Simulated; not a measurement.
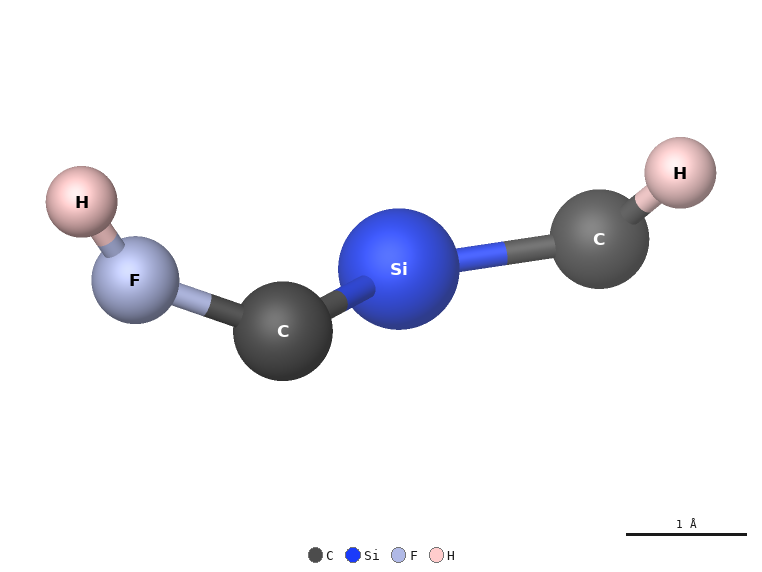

Starting geometry of the run.

Input:

```yaml
crystal:
  periodic: [false, false, false]
  atoms:
    - {symbol: C, position_ang: [-0.856545, 1.007506, -0.352664]}
    - {symbol: Si, position_ang: [0.041665, -0.483069, -0.276910]}
    - {symbol: C, position_ang: [1.503078, -1.095037, 0.441801]}
    - {symbol: F, position_ang: [1.752931, -2.337463, 0.937681]}
    - {symbol: H, position_ang: [-1.098171, 1.599781, 0.525431]}
    - {symbol: H, position_ang: [1.642738, -2.878028, 1.661385]}
basis:
  gaussian: {orbitals: def2-SVPD}
total_charge: -1
hamiltonian: {xc: pbe, dispersion: d4}
relax: {f_tol: 0.03, max_steps: 250}
```

Command:

```sh
dft run in.yaml --threads 2 --pin off --events-out ev --progress --plain --max-ram 4352MiB
```

Output (its end):

```
mean field -12680.28694014 eV, -465.9919500428 hartree, gradient 2.3e-5 eV, S^2 0.000000; 3 other end points of the search recorded, 0 dependent functions left out
the calculation of the forces begins
reference -12680.28698570 eV, -465.9919517174 hartree; 19, 19 occupied and 84, 84 virtual orbitals, 879 factors
Total energy: -12680.40690562 eV, -465.9963586931 hartree
Atom 0 at    -0.659688     1.438998    -0.225669 Å, force    -0.010663    -0.002840     0.011622 eV/Å
Atom 1 at     0.040122    -0.090771     0.318789 Å, force    -0.001203     0.018092    -0.004141 eV/Å
Atom 2 at     1.401437    -1.170877     0.467095 Å, force    -0.012206    -0.027376    -0.004846 eV/Å
Atom 3 at     2.147396    -3.442717     1.368016 Å, force    -0.011841     0.022199    -0.021184 eV/Å
Atom 4 at    -1.746703     1.539193     0.030715 Å, force     0.026153    -0.017558    -0.004827 eV/Å
Atom 5 at     1.803132    -2.460135     0.977779 Å, force     0.009760     0.007484     0.023376 eV/Å
Dipole moment:    -0.591794     0.410364    -0.037543 e Å
```

The run behind this (6 atoms in its input) took 41 s of wall time on 2 threads of Arm Neoverse V2. The host was shared with other jobs. The program was a development build.
